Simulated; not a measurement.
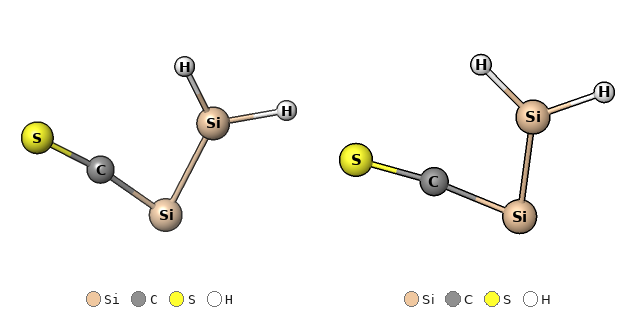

Figure made from data computed with an electronic-structure code.

Two views of one molecule.

Description:

The molecule is CH₂SSi₂. This geometry has Cs symmetry. All atoms lie on one plane. Coordination: 1 Si trigonal planar; 1 Si bent; 1 C linear.

The PBE0-D4/def2-TZVP run behind this (6 atoms in its input) took 37 s of wall time on 2 threads of Arm Neoverse N1. The host was shared, so the time is rough. The program was a development build.
